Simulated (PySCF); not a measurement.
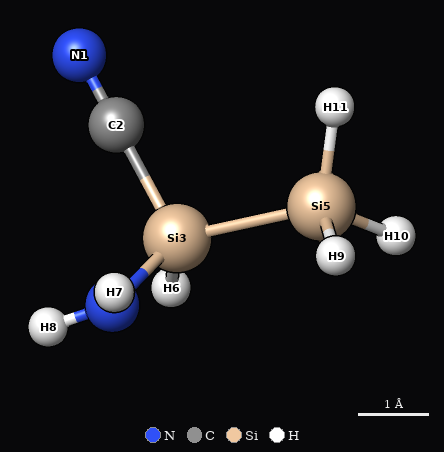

Starting structure of CH$_{6}$N$_{2}$Si$_{2}$. The picture is a ball-and-stick view, seen at a tilt.

The start comes from GFN2-xTB.

Level of theory: PBE0-D3(BJ)/def2-SVP geometry optimisation, gas phase in PySCF.

```xyz
11

N    -0.8688    2.9406   -0.7600
C    -0.6903    1.8088   -0.7097
Si   -0.3907   -0.0437   -0.5654
N    -1.5863   -0.7907    0.4264
Si    1.7065   -0.4048    0.3288
H    -0.6959   -0.5112   -1.9232
H    -1.5076   -0.7601    1.4297
H    -2.5573   -0.7539    0.1595
H     1.6626   -1.3017    1.4882
H     2.5874   -1.0190   -0.6672
H     2.3459    0.8383    0.7668
```

Predict the outcome.

Answer. After 4 geometry steps the energy has fallen by 10.1 kJ/mol. Largest force component: 1.8 eV/Å at the start, 0.02 eV/Å at the end. The largest move after the best rigid fit is that of H6, 0.092 Å. By element the largest moves are H 0.092 Å, N 0.063 Å, Si 0.048 Å, C 0.033 Å. Near-neighbour distances that change, for instance: Si3–Si5 2.308 → 2.353 Å, Si5–H10 1.465 → 1.494 Å, Si5–H9 1.466 → 1.496 Å, Si3–H6 1.468 → 1.489 Å. Bond angles that change, for instance: Si5–Si3–H6 119.8° → 113.9°, N4–Si3–H6 104.5° → 108.9°, Si3–Si5–H9 112.0° → 108.7°. The run took roughly 30 core-seconds on a shared host.

History of the run:

```csv
step,"E − E(0), kJ/mol","largest force component, eV/Å"
0,0.00,1.7980
1,-9.22,0.3229
2,-9.99,0.1635
3,-10.12,0.0386
4,-10.13,0.0203
```

Final geometry:

```xyz
11

N    -0.8121    2.9642   -0.7474
C    -0.6617    1.8143   -0.6947
Si   -0.4381   -0.0459   -0.5556
N    -1.6102   -0.8023    0.4530
Si    1.7192   -0.3961    0.3164
H    -0.6119   -0.5366   -1.9509
H    -1.5247   -0.7372    1.4612
H    -2.5851   -0.8156    0.1716
H     1.6192   -1.3185    1.4895
H     2.5907   -1.0223   -0.7229
H     2.3200    0.8988    0.7538
```

The end point in the same view:

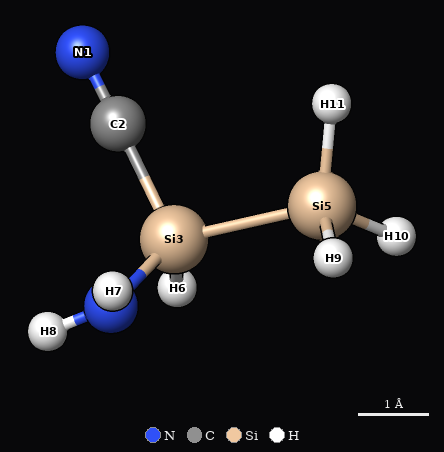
